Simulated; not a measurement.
```sh
dft run in.yaml --threads 4 --pin off --events-out ev --progress --plain --max-ram 9574MiB
```

```yaml
crystal:
  periodic: [false, false, false]
  atoms:
    - {symbol: O, position_ang: [0.163478, 0.587958, -1.091118]}
    - {symbol: H, position_ang: [0.072453, 1.360947, -0.529871]}
    - {symbol: H, position_ang: [-0.550651, 0.657106, -1.728324]}
basis:
  gaussian: {orbitals: "def2-QZVPP.json"}
correlation: {method: ccsd_t}
```

Describe the molecule in this file.

It has 3 atoms: 2 hydrogen and 1 oxygen (H2O). This geometry has C2v symmetry. Coordination: 1 O bent.

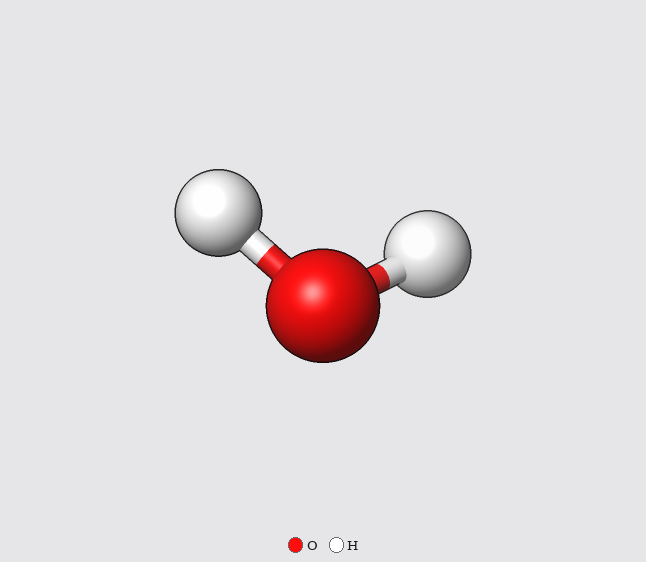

A run of the CCSD(T)/def2-QZVPP calculation behind this (3 atoms in its input) took 1.6 s of wall time on 4 threads of Arm Neoverse V1. The host was shared, and the program was a development build.
